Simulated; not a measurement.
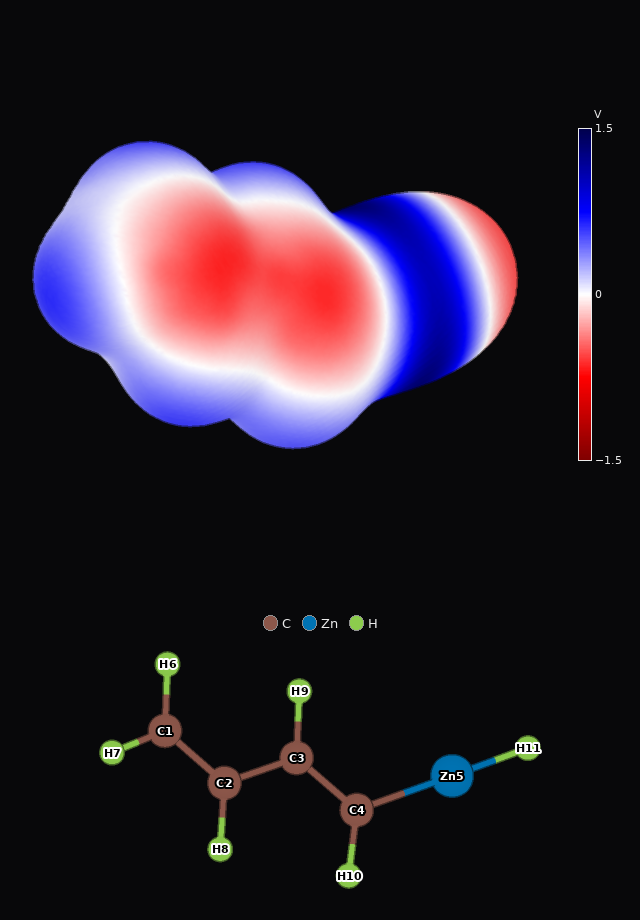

The picture shows: C$_{4}$H$_{6}$Zn. The molecular electrostatic potential painted on the density surface at 0.001 e/bohr³, seen at a tilt; red is negative and blue positive. The bare structure is drawn below in the same view.

Geometry: B3LYP-D3(BJ)/def2-SVP.

Method: isolated molecule in a Gaussian basis; Kohn-Sham density functional theory, functional PBE0.

```xyz
11

C    -2.3520   -1.3876    0.9196
C    -1.0828   -1.0176    0.6813
C    -0.6920    0.2492    0.0712
C     0.5828    0.6298   -0.1720
Zn    1.0862    2.3146   -0.9830
H    -3.1916   -0.7349    0.6593
H    -2.5940   -2.3487    1.3798
H    -0.2631   -1.6942    0.9537
H    -1.5320    0.9086   -0.1923
H     1.3562   -0.0959    0.1261
H     1.4784    3.6608   -1.6304
```

> Where is the surface potential most negative and most positive?

The most negative region (about −0.6 V, or −14 kcal/mol for a unit charge) lies over the π face of C1, C2, C3 and C4, the most positive (about +1.4 V, or +32 kcal/mol for a unit charge) over Zn5.

Time and hardware: the run behind this (11 atoms in its input) took 29 s (wall time) on 2 threads of AMD EPYC (Zen 3). The command was `dft run input.yaml --threads 2 --pin off --max-ram 4350MiB --events-out events.jsonl --progress --plain --runs-dir runs`. The host was shared with other jobs. The program was a development build.
